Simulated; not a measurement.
## Geometry relaxation of Ge

The run: geometry relaxation of Ge (2 atoms in the cell). Method and program: DFT, PBE, PAW with the program's earlier generated frozen-core files (soft_1), scalar-relativistic, PAW set soft_1, no spin polarisation.

The structure was built on a prototype by a generator; it need not be a known phase. It belongs to a series of runs on one base structure; here: cell and atoms relaxed from a first guess.

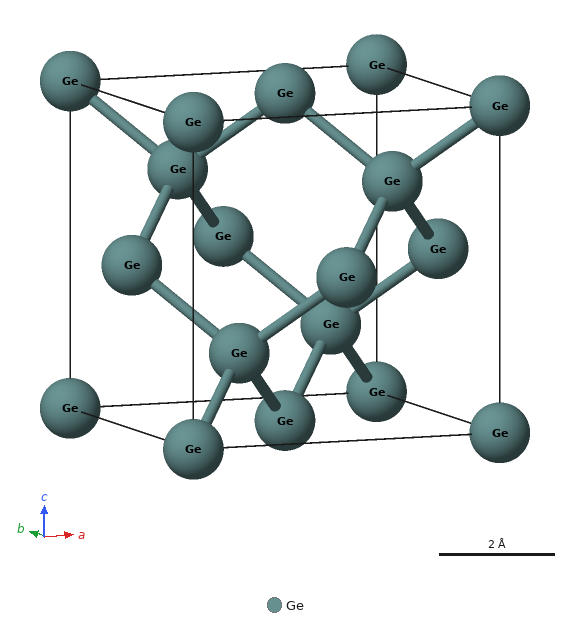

*The input geometry (ball-and-stick view of the cell 4 times as large as that of the calculation, set on its symmetry axes, seen slightly off an axis). An atom can appear more than once, as a periodic image.*

## Input
```yaml
crystal:
  lattice:
    - [0.0, 2.8946609846, 2.8946609846]
    - [2.8946609846, 0.0, 2.8946609846]
    - [2.8946609846, 2.8946609846, 0.0]
  atoms:
    - { symbol: Ge, position: [0.0, 0.0, 0.0] }
    - { symbol: Ge, position: [0.25, 0.25, 0.25] }
kpoints:
  mp_grid: { grid: [11, 11, 11] }
scf:
  occupations: { method: fermi_dirac, width: 0.05 }
hamiltonian:
  xc: pbe
  pseudopotentials: { kind: paw, paw: { folder: soft_1 } }
output:
  forces: true
  stress: true
relax:
  f_tol: 0.005
  max_steps: 80
  cell: {}
```

Launched with:
```bash
dft run input.yaml --threads 1 --pin off --max-ram 2048MiB --backend cpu --events-out ev --progress --plain --runs-dir out
```

## What the program printed
```
Engine: dft, x86_64-unknown-linux-gnu
Pseudopotentials: kind: paw
Pseudopotential: Ge, paw, valence charge 14, recommended cutoff 420 eV (normal), [file]
Functional definition: PBE
  parameter kappa = 0.804
  parameter beta = 0.06672455060314922
  exchange = pbe_x(kappa = kappa, mu = beta*pi^2/3)
  correlation = pbe_c(beta = beta)
Crystal: 2 atoms, lattice volume = 48.509 Å³
Basis set: ecut = 420 eV, 941 PW (Γ), exchange–correlation on 60×60×60 points (8 copies of the dense FFT grid, shifted against one another)
Bands: 18, of which v1, the nominal top of the filled ones, is band 14 counted from 1 (13 counted from 0)
Symmetry: 48 space group operations
Space group: Fd-3m (ITA 227), of the structure as read, at distance tolerance 3.6e-5 Å
k-points: 56 of 1331
Non-local potential: Ge, projectors of the file, l = 0: 2, l = 1: 2, l = 2: 3, l = 3: 1
PAW form: soft (Blöchl's): semilocal exchange-correlation on the pseudo side does not see the compensation charge
PAW one-centre angular grid: Ge, 590 points (default); XC on 64 Gauss nodes
Initial density: superposition of atomic densities (chi_scale 0.1, normalization cell)
Initial wavefunctions: pseudopotential atomic-orbital guess
Functional: x = pbe(κ = 0.804, μ = 0.2195149727645171), c = pbe(β = 0.06672455060314922)
SCF iter   1: F=—  HF=-8590.003412 eV  |F-HF|=—  |Δ(HF+E_count)|=         —  Δρ=3.25e-2  dr2=4.08e-1  ethr=3.10e-3  ⟨swp⟩=5.9  Hψ=4622  notcnv=0
preconditioner: auto → none  [insulator: Δε(μ)=0.169 eV  Ē_g=23.061 eV  σ=0.050 eV  W_gap=0.57  n_scr=14 (ndim 8)  ℏωp=28.2 eV  f_vac=0.000  D(μ)=0.11/eV (n_scr^D=0)  ε∞_Penn≈2.5]
SCF iter   2: F=—  HF=-8589.976693 eV  |F-HF|=—  |Δ(HF+E_count)|=   2.67e-2  Δρ=1.61e-2  dr2=8.50e-2  ethr=1.46e-3  ⟨swp⟩=2.0  Hψ=1631  notcnv=0
SCF iter   3: F=—  HF=-8589.977419 eV  |F-HF|=—  |Δ(HF+E_count)|=   7.26e-4  Δρ=1.26e-3  dr2=2.19e-4  ethr=3.04e-4  ⟨swp⟩=2.0  Hψ=1228  notcnv=0
SCF iter   4: F=—  HF=-8589.977785 eV  |F-HF|=—  |Δ(HF+E_count)|=   3.66e-4  Δρ=2.43e-4  dr2=2.79e-5  ethr=7.83e-7  ⟨swp⟩=2.0  Hψ=1794  notcnv=0
SCF iter   5: F=—  HF=-8589.977757 eV  |F-HF|=—  |Δ(HF+E_count)|=   2.80e-5  Δρ=1.01e-4  dr2=2.34e-6  ethr=9.95e-8  ⟨swp⟩=2.0  Hψ=1796  notcnv=0
SCF iter   6: F=—  HF=-8589.977756 eV  |F-HF|=—  |Δ(HF+E_count)|=   8.01e-7  Δρ=1.85e-5  dr2=1.59e-7  ethr=8.34e-9  ⟨swp⟩=2.0  Hψ=1788  notcnv=0
SCF iter   7: F=-8589.977756 eV  HF=-8589.977756 eV  |F-HF|=2.22e-10  |Δ(HF+E_count)|=   2.71e-8  Δρ=2.70e-6  dr2=2.18e-9  ethr=3.57e-10  ⟨swp⟩=4.0  Hψ=3554  notcnv=0
SCF 1 converged in 7 iterations: F = -8589.977756 eV  dr2 = 2.18e-9
  greatest PAW one-centre occupation: 0.998 electrons in one spin orbital (limit 2), on the Ge atom at site 1 (counted from 0), in its partial waves of l = 2
relax step   1: F+E_penalty+E_count = -8589.97775576 eV  Δ(F+E_penalty+E_count) = +0.000e0 eV  max|allowed force component| = 9.252e-18 eV/Å  Δτ_max = 0.0000 Å  P = -0.802 GPa  Ω = 48.509 Å³  (7 SCF iters, dr2 threshold 1.00e-7 eV, accepted)
Crystal: 2 atoms, lattice volume = 47.934 Å³
Initial density: handed on by an earlier stage of this run
Initial wavefunctions: those handed on with the density
iter 1 solved again at ethr=5.69e-7 eV; its pass at ethr=3.10e-3 eV (dr2=1.59e-4 eV) is discarded
SCF iter   1: F=—  HF=-8589.979528 eV  |F-HF|=—  |Δ(HF+E_count)|=         —  Δρ=5.36e-4  dr2=1.48e-4  ethr=5.69e-7  ⟨swp⟩=2.0  Hψ=5753  notcnv=0
preconditioner: auto → none  [insulator: Δε(μ)=0.180 eV  Ē_g=23.226 eV  σ=0.050 eV  W_gap=0.59  n_scr=14 (ndim 8)  ℏωp=28.4 eV  f_vac=0.081  D(μ)=0.10/eV (n_scr^D=0)  ε∞_Penn≈2.5]
SCF iter   2: F=—  HF=-8589.979530 eV  |F-HF|=—  |Δ(HF+E_count)|=   2.50e-6  Δρ=2.55e-4  dr2=2.92e-5  ethr=5.30e-7  ⟨swp⟩=1.0  Hψ=1008  notcnv=0
SCF iter   3: F=—  HF=-8589.979538 eV  |F-HF|=—  |Δ(HF+E_count)|=   8.17e-6  Δρ=5.36e-5  dr2=4.85e-7  ethr=1.04e-7  ⟨swp⟩=3.0  Hψ=1794  notcnv=0
SCF iter   4: F=-8589.979538 eV  HF=-8589.979538 eV  |F-HF|=6.36e-8  |Δ(HF+E_count)|=   3.32e-7  Δρ=1.89e-5  dr2=8.53e-8  ethr=7.14e-10  ⟨swp⟩=4.0  Hψ=3588  notcnv=0
SCF 2 converged in 4 iterations: F = -8589.979538 eV  dr2 = 8.53e-8
relax step   2: F+E_penalty+E_count = -8589.97953796 eV  Δ(F+E_penalty+E_count) = -1.782e-3 eV  max|allowed force component| = 4.973e-17 eV/Å  Δτ_max = 0.0000 Å  P = -0.129 GPa  Ω = 47.934 Å³  energy of the carried Pulay correction = +9.513e-5 eV  (4 SCF iters, dr2 threshold 2.00e-7 eV, accepted)
Crystal: 2 atoms, lattice volume = 47.825 Å³
iter 1 solved again at ethr=2.15e-8 eV; its pass at ethr=3.10e-3 eV (dr2=6.03e-6 eV) is discarded
SCF iter   1: F=—  HF=-8589.979598 eV  |F-HF|=—  |Δ(HF+E_count)|=         —  Δρ=1.09e-4  dr2=5.45e-6  ethr=2.15e-8  ⟨swp⟩=2.0  Hψ=5692  notcnv=0
preconditioner: auto → none  [insulator: Δε(μ)=0.180 eV  Ē_g=23.232 eV  σ=0.050 eV  W_gap=0.58  n_scr=14 (ndim 8)  ℏωp=28.4 eV  f_vac=0.083  D(μ)=0.10/eV (n_scr^D=0)  ε∞_Penn≈2.5]
SCF iter   2: F=—  HF=-8589.979599 eV  |F-HF|=—  |Δ(HF+E_count)|=   1.06e-6  Δρ=5.40e-5  dr2=1.19e-6  ethr=1.95e-8  ⟨swp⟩=1.0  Hψ=1008  notcnv=0
SCF iter   3: F=-8589.979599 eV  HF=-8589.979599 eV  |F-HF|=2.50e-8  |Δ(HF+E_count)|=   5.76e-7  Δρ=9.30e-6  dr2=1.51e-8  ethr=1.48e-10  ⟨swp⟩=3.0  Hψ=4031  notcnv=0
SCF 3 converged in 3 iterations: F = -8589.979599 eV  dr2 = 1.51e-8
relax step   3: F+E_penalty+E_count = -8589.97959918 eV  Δ(F+E_penalty+E_count) = -6.122e-5 eV  max|allowed force component| = 5.002e-17 eV/Å  Δτ_max = 0.0000 Å  P = +0.003 GPa  Ω = 47.825 Å³  energy of the carried Pulay correction = +1.132e-4 eV  (3 SCF iters, dr2 threshold 4.15e-8 eV, accepted)
Initial wavefunctions: pseudopotential atomic-orbital guess (no wavefunctions were taken with the density)
iter 1 solved again at ethr=1.15e-7 eV; its pass at ethr=3.10e-3 eV (dr2=3.22e-5 eV) is discarded
SCF iter   1: F=—  HF=-8589.979482 eV  |F-HF|=—  |Δ(HF+E_count)|=         —  Δρ=1.14e-5  dr2=1.26e-8  ethr=1.15e-7  ⟨swp⟩=2.8  Hψ=7065  notcnv=0
eigensolver tolerance schedule: the retry pair's looser diagonalisation over-reported the residual by 2545.95 of it (diagonalisation noise at 0.10 of the residual, at the tolerance the schedule requests for it); recorded, not acted on — ethr = c·dr2/N_el stays at c = 1.0e-1
preconditioner: auto → none  [insulator: Δε(μ)=0.180 eV  Ē_g=23.232 eV  σ=0.050 eV  W_gap=0.58  n_scr=14 (ndim 8)  ℏωp=28.4 eV  f_vac=0.084  D(μ)=0.10/eV (n_scr^D=0)  ε∞_Penn≈2.5]
SCF iter   2: F=—  HF=-8589.979485 eV  |F-HF|=—  |Δ(HF+E_count)|=   2.52e-6  Δρ=6.15e-6  dr2=8.07e-9  ethr=4.52e-11  ⟨swp⟩=2.1  Hψ=1846  notcnv=0
SCF iter   3: F=—  HF=-8589.979485 eV  |F-HF|=—  |Δ(HF+E_count)|=   5.62e-9  Δρ=2.60e-6  dr2=1.10e-9  ethr=2.88e-11  ⟨swp⟩=3.0  Hψ=1856  notcnv=0
SCF iter   4: F=—  HF=-8589.979485 eV  |F-HF|=—  |Δ(HF+E_count)|=   2.35e-9  Δρ=2.66e-7  dr2=2.74e-11  ethr=3.92e-12  ⟨swp⟩=3.0  Hψ=1801  notcnv=0
SCF iter   5: F=-8589.979485 eV  HF=-8589.979485 eV  |F-HF|=0.00e0  |Δ(HF+E_count)|=  4.91e-11  Δρ=2.35e-8  dr2=1.79e-13  ethr=1.00e-12  ⟨swp⟩=5.4  Hψ=3840  notcnv=0
SCF 4 converged in 5 iterations: F = -8589.979485 eV  dr2 = 1.79e-13
relax step   4: F+E_penalty+E_count = -8589.97948457 eV  Δ(F+E_penalty+E_count) = +1.146e-4 eV  max|allowed force component| = 1.388e-17 eV/Å  Δτ_max = 0.0000 Å  P = +0.001 GPa  Ω = 47.825 Å³  stress off target by 1.21e-3 GPa  SCF on the basis re-selected at this cell (its energy is not comparable with the rows above)  (5 SCF iters)
```

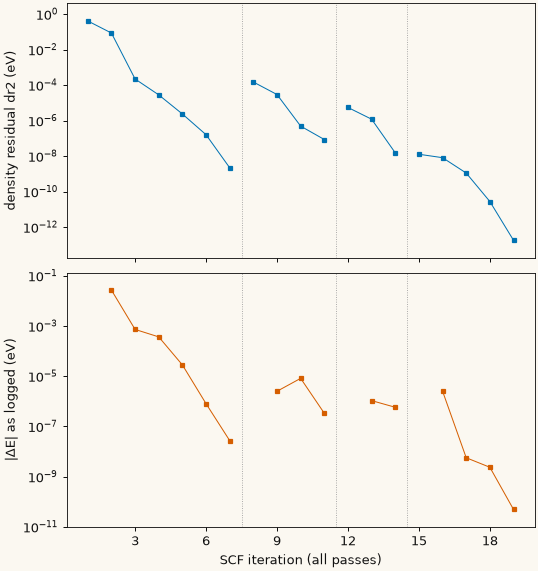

*Convergence of the self-consistent field: density residual dr2 and size of the energy change against the SCF iteration. The dotted lines part the SCF passes of the relaxation: geometry steps, rejected trials and re-solves on a re-selected basis.*

The passes take 7, 4, 3 and 5 iterations.

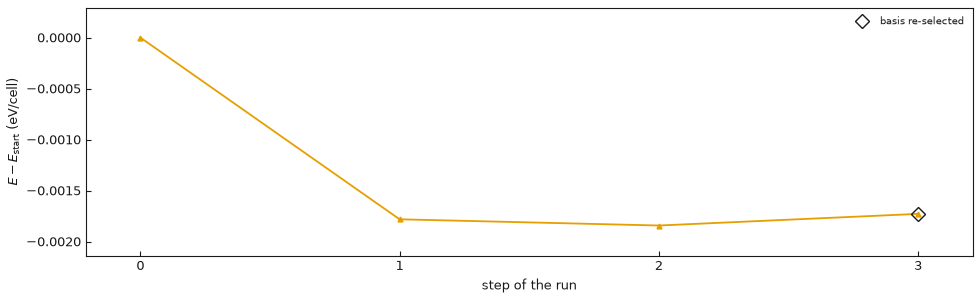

*Progress of the relaxation, step by step (the first geometry is step 0 here and step 1 in the log).*

The atoms keep their places relative to the cell (all moves are under 0.005 Å). Cell: a = b = c 5.789 → 5.762 Å (−0.5 %). Volume −1.4 %. Among the contacts that change: Ge1–Ge2 2.507 → 2.495 Å. The space group stays Fd-3m (No. 227). The energy falls by 1.8 meV per cell of the calculation in 2 geometry steps. All forces vanish by symmetry, so only the cell relaxes. Pressure: −0.80 GPa at the start and 0.00 GPa at the end. A last SCF at the same geometry on a re-selected plane-wave basis shifts the energy by +0.1 meV per cell of the calculation. (Atoms are counted from 1 in the order of the input.)

```
basis re-selected at this cell: Δ(F+E_penalty+E_count) = +1.146e-4 eV, ΔP = -0.002 GPa vs the last step (what re-selecting the basis moved, of the pressure what is left beyond the Pulay correction that the steps carried, after the strain that the cell walked since its last selection, with what the two solves' SCF thresholds leave and, on support functions, any second-order correction that the steps lacked; it is no measure of the basis error at this ecutwfc). This SCF's stress stands 1.21e-3 GPa from its target on what of the cell is left free (relax.cell.stress_tol is 5.00e-2 GPa) and its largest allowed force component is 1.39e-17 eV/Å (relax.f_tol is 5.00e-3 eV/Å): within both
SCF converged after 5 iterations
Free energy (F): -8589.979485 eV
Harris-Foulkes:  -8589.979485 eV  (|F-HF|=0.00e0)
Internal energy: -8589.978594 eV  (E = F + TS)
E sigma→0 (E₀):  -8589.979039 eV
Entropy (-TS):   -0.000890 eV (-0.445 meV/atom)
Fermi energy:    7.815194 eV
--- Per-component energies (eV) ---
  E_band       = -316.732350
  E_kinetic    = 184.385274
  E_local      = -4578.877604  (includes V_loc(G=0)·N_el)
  E_nonlocal   = 434.617782
  E_hartree    = 2177.132353
  E_xc         = -142.744012
  E_vxc        = -129.423419  (∫ρ·V_xc dr)
  E_paw        = -4025.940914  (= ΣΔE_a)
  E_vpaw       = -581.699116  (= ΣTr[D̂ρ^β])
  E_aug_tail   = 0.000047  (compensation charges beyond the density's cutoff)
  E_ewald      = -2638.551521
  E_smearing   = -0.000890  (= −TS)
  E_closure    = 0.000000  (closes the sum)
  Σ components = -8589.979485   (vs F -8589.979485, Δ=0.00e0)
--- Forces (eV/Å), atoms counted from 1 ---
  atom   1  Ge     0.00000000    -0.00000000    -0.00000000
  atom   2  Ge     0.00000000     0.00000000    -0.00000000
  max |Σ_I F_I| component: 6.48e-17 eV/Å
--- Stress (GPa, compression-positive) ---
        0.001206       0.000000      -0.000000
        0.000000       0.001206       0.000000
       -0.000000       0.000000       0.001206
  P = ⅓ Tr σ = 0.0012 GPa (0.012 kbar)
--- Relaxed structure (3 steps of the walk, 3 accepted, 1 SCFs on fresh bases) ---
  F+E_penalty+E_count = -8589.97948457 eV   max|allowed force component| = 1.388e-17 eV/Å   (the final SCF, on the basis selected at the relaxed cell)
  cell:  # Å, volume = 47.8254 Å³
    - [3.948913325494082e-34, 2.8809982239277567, 2.8809982239277567]
    - [2.8809982239277567, 1.2738430082238982e-35, 2.8809982239277567]
    - [2.8809982239277567, 2.8809982239277567, -1.528611609868677e-34]
  atoms:
    - { symbol: Ge, position: [1.0742447581663599e-35, 5.891019641557457e-36, -1.4207753253167985e-35] }
    - { symbol: Ge, position: [0.24999999999999997, 0.24999999999999997, 0.24999999999999997] }
```

## Trajectory as extended XYZ (Å, eV, eV/Å), 4 frames, from step=1 to step=4
```
2
Lattice="0.0000 2.8947 2.8947 2.8947 0.0000 2.8947 2.8947 2.8947 0.0000" Properties=species:S:1:pos:R:3:forces:R:3 step=1 energy=-8589.97776 pressure_GPa=-0.80
Ge    0.0000    0.0000    0.0000    0.0000   0.0000   0.0000
Ge    1.4473    1.4473    1.4473    0.0000   0.0000   0.0000
2
Lattice="0.0000 2.8832 2.8832 2.8832 0.0000 2.8832 2.8832 2.8832 0.0000" Properties=species:S:1:pos:R:3:forces:R:3 step=2 energy=-8589.97954 pressure_GPa=-0.13
Ge    0.0000    0.0000    0.0000    0.0000   0.0000   0.0000
Ge    1.4416    1.4416    1.4416    0.0000   0.0000   0.0000
2
Lattice="0.0000 2.8810 2.8810 2.8810 0.0000 2.8810 2.8810 2.8810 0.0000" Properties=species:S:1:pos:R:3:forces:R:3 step=3 energy=-8589.97960 pressure_GPa=0.00
Ge    0.0000    0.0000    0.0000    0.0000   0.0000   0.0000
Ge    1.4405    1.4405    1.4405    0.0000   0.0000   0.0000
2
Lattice="0.0000 2.8810 2.8810 2.8810 0.0000 2.8810 2.8810 2.8810 0.0000" Properties=species:S:1:pos:R:3:forces:R:3 step=4 energy=-8589.97948 pressure_GPa=0.00
Ge    0.0000    0.0000    0.0000    0.0000   0.0000   0.0000
Ge    1.4405    1.4405    1.4405    0.0000   0.0000   0.0000
```

## Key numbers

| quantity | value |
| --- | --- |
| outcome | converged |
| space group (tolerance 0.01 Å) | Fd-3m (227) |
| electrons treated | 28 |
| free energy | −8589.9795 eV |
| Fermi energy | 7.815 eV |
| pressure | 0.00 GPa |
| final volume | 47.83 Å³ |
| largest force (length of the vector) at the end | under 0.001 eV/Å |
| final cell | a = 4.074 Å, b = 4.074 Å, c = 4.074 Å, α = 60.00°, β = 60.00°, γ = 60.00° |
| hardware | 1 thread of Intel Xeon @ 2.50GHz (Skylake/Cascade Lake), 16 GiB of memory available, shared host |
| wall time | 8.5 s |
| peak memory | 0.41 GiB |
